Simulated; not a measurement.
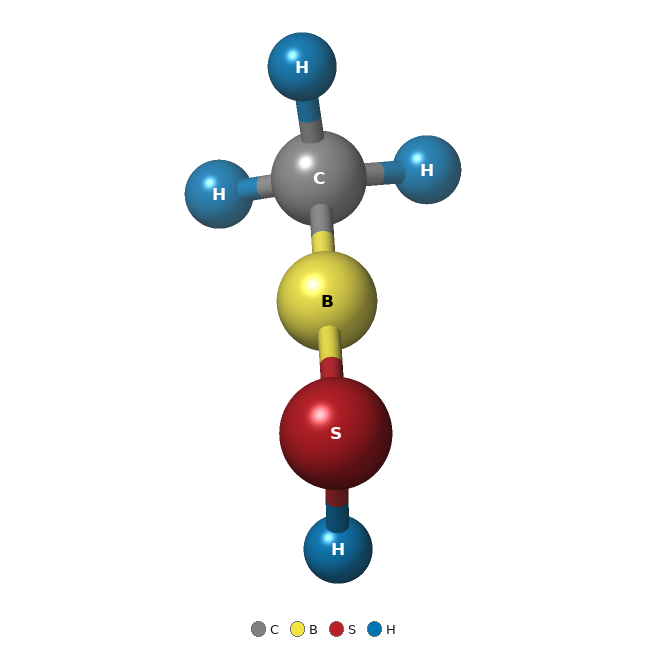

A ball-and-stick model of a molecule.

The species has charge +1 and is a spin singlet. Computed geometry: PBE-D4/def2-SVP optimisation. No frequency run is at hand to confirm it as a minimum.

Question: Which formula does it have?

Answer: CH4BS(+), 7 atoms: 1 carbon, 4 hydrogen, 1 boron and 1 sulfur.

Question: How many bonds of each kind are drawn?

Answer: 3 C–H, 1 C–B, 1 B–S, 1 S–H. Sticks follow a distance rule.

Cost: the calculation behind this (7 atoms in its input) took 18 s of wall time on 2 threads of Arm Neoverse V1. The host was shared with other jobs. The program was a development build.
